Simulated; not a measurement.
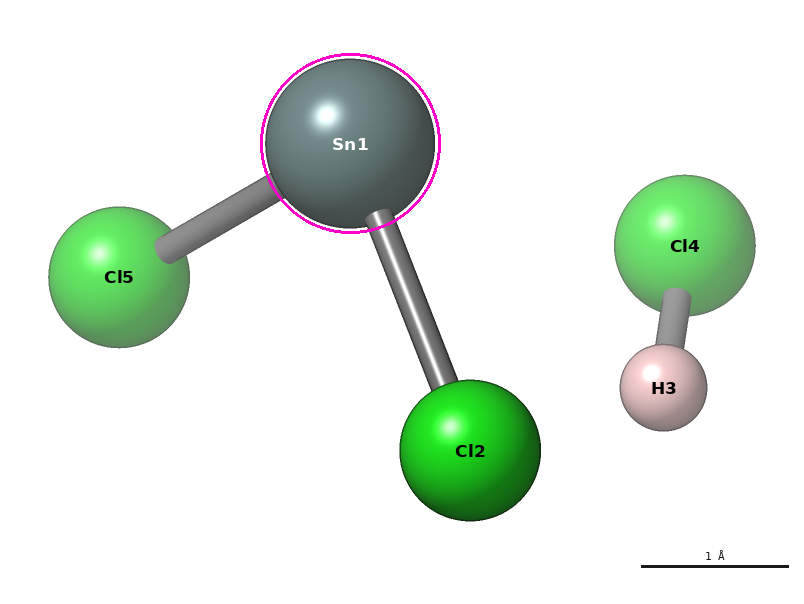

Orthographic view. Depth is shown by fading: the farther an atom, the more it takes the colour of the background. Computed geometry: PBE0-D4/def2-TZVP optimisation.

> Name the neighbours of the circled atom.

The circled atom is Sn1; it is bonded to Cl2, Cl5.

> Which atom is nearest the viewer?

Cl2, 1.6 Å in front of the mean position.

> Of Sn1 and Cl5, which is nearer the viewer?

Sn1; the bond to Cl5 points away from the viewer, so it looks shorter than its 2.37 Å.

Run time: the PBE0-D4/def2-TZVP run behind this (5 atoms in its input) took 33 s (wall time) on 4 threads of Arm Neoverse V1. The host was shared with other jobs. The program was a development build.
